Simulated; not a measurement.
F$_{2}$Ga$_{2}$H$_{4}$ (SMILES [F+]1[GaH2-][F+][GaH2-]1)

```xyz
8

F    -0.7479   -1.4531    0.7313
F    -0.4723   -3.8994    0.9364
Ga   -1.8785   -2.8841    0.0572
Ga    0.6638   -2.4685    1.6014
H    -1.6273   -2.9843   -1.4734
H    -3.1333   -2.9488    0.9719
H     0.4262   -2.3668    3.1339
H     1.9107   -2.4054    0.6756
```

Geometry: PBE0-D4/def2-SVP.

These are results of isolated molecule in a Gaussian basis; Kohn-Sham density functional theory, functional PBE0, not measurements.

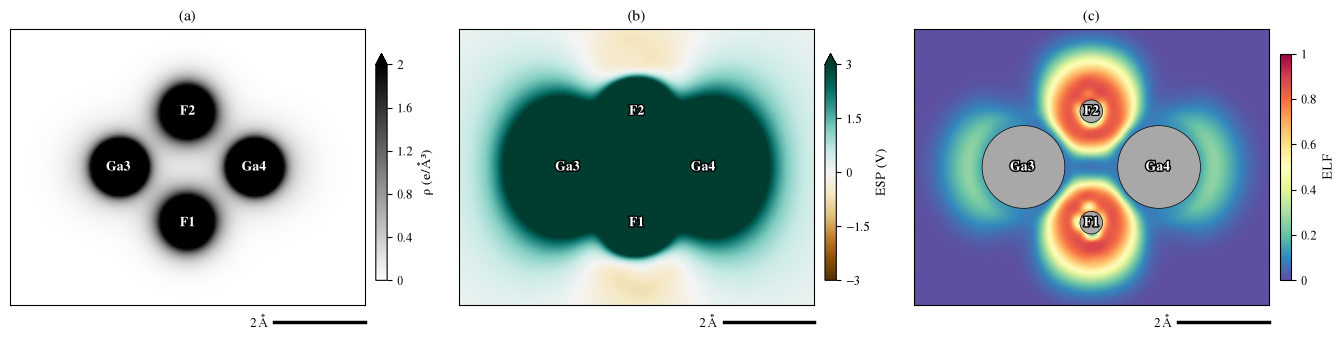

Figure 1. (a) total electron density; (b) electrostatic potential; (c) ELF on the plane of atoms Ga3, F2 and Ga4. Grey discs cover the atomic cores in the ELF map.

Q: What do the fields say about this system?

A:
- The plane passes through F and Ga nuclei.
- Ga–F (1.94 Å): ρ at the midpoint is about 0.55 e/Å³; the ELF peaks at about 0.85 in the valence shell of F, 0.5 Å from its nucleus, and is about 0.15 at the midpoint.
- The ELF also peaks beside F1 and F2, away from the bonds: lone-pair regions.
- In this plane, outside the dense part of the molecule, the potential is most negative (−0.7 V) near F1 and F2.

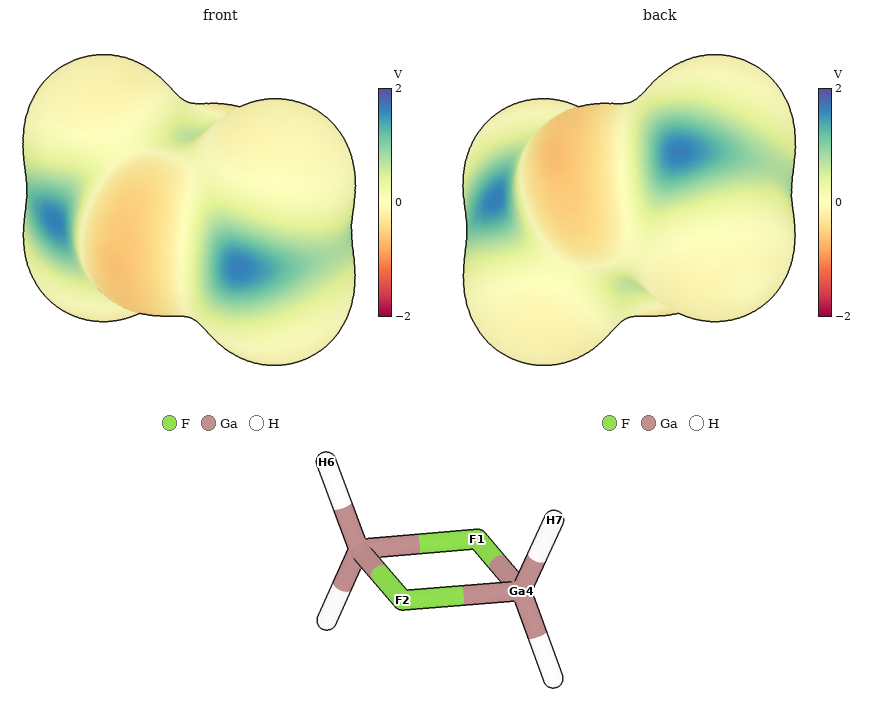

Figure 2. The electrostatic potential painted on the density surface at 0.001 e/bohr³, seen from the front and from behind; red is negative and blue positive. The bare structure is drawn below in the same view.

Q: Where is the surface potential most negative and most positive?

A: The most negative region (about −0.6 V, or −14 kcal/mol for a unit charge) lies over F1 and F2, the most positive (about +1.6 V, or +37 kcal/mol for a unit charge) over Ga3 and Ga4.

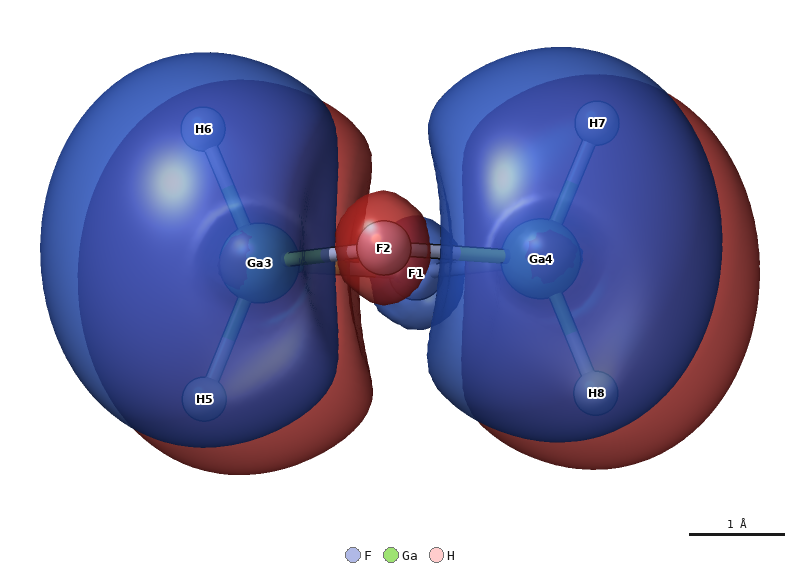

Figure 3. One frontier orbital at ±0.05 Å⁻³ᐟ² (blue and red are the two phases), seen across its widest extent.

Q: Which orbital is it: HOMO or LUMO?

A: The LUMO, at −0.88 eV. By Hirshfeld shares it lies mainly on Ga3 (about 40 %) and Ga4 (about 40 %); it is ungerade (odd under inversion).

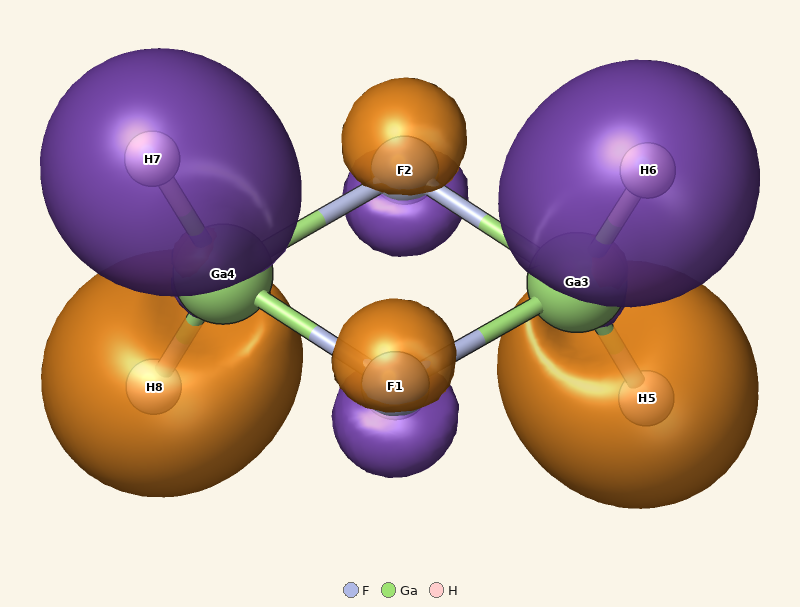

Figure 4. The HOMO at ±0.1 Å⁻³ᐟ² (orange and purple are the two phases), seen at an oblique angle.

Q: Describe this orbital and give its energy.

A: Its weight (Hirshfeld) is mainly on Ga3 (about 15 %), Ga4 (about 15 %), H5 (about 15 %), H6 (about 15 %), H7 (about 15 %) and H8 (about 15 %); it is ungerade (odd under inversion). Its energy is −8.76 eV.

The run behind this (8 atoms in its input) needed 9 s on 2 threads of Arm Neoverse V2. The command was `dft run input.yaml --threads 2 --pin off --max-ram 5220MiB --events-out events.jsonl --progress --plain --runs-dir runs`. The host was shared, so the time is rough. The program was a development build.
